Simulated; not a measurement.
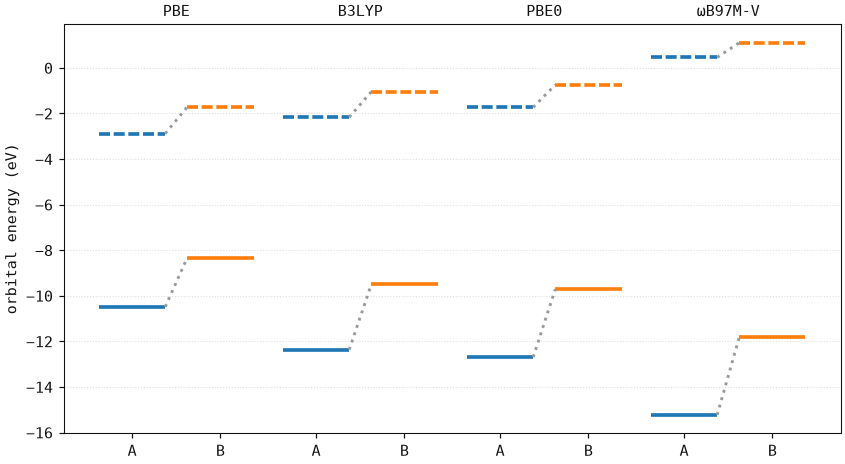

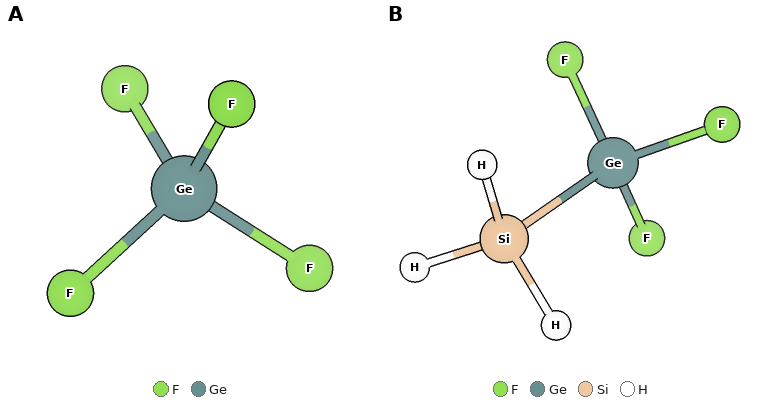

One change: A, GeF₄ (SMILES [F][Ge]([F])([F])[F]), becomes B, GeSiH₃F₃ (SMILES [F][Ge]([F])([F])[SiH3]). F on Ge is replaced by SiH₃. HOMO (solid) and LUMO (dashed) computed in def2-TZVPP at PBE0-D4/def2-TZVP geometries, both minima by their frequencies, gas phase. Empty levels above zero depend strongly on the basis.

What does the change do to HOMO and LUMO?

PBE: the HOMO rises by 2.16 eV, the LUMO rises by 1.17 eV, and the separation goes from 7.60 to 6.61 eV. B3LYP: the HOMO rises by 2.86 eV, the LUMO rises by 1.12 eV, and the separation goes from 10.20 to 8.46 eV. PBE0: the HOMO rises by 2.98 eV, the LUMO rises by 0.98 eV, and the separation goes from 10.96 to 8.97 eV. ωB97M-V: the HOMO rises by 3.40 eV, the LUMO rises by 0.64 eV, and the separation goes from 15.69 to 12.93 eV.

Do the functionals agree on the effect?

They agree on the direction for both levels; the HOMO shift lies between 2.16 and 3.40 eV and the LUMO shift between 0.64 and 1.17 eV, while the separations themselves differ by up to 8.1 eV between functionals.
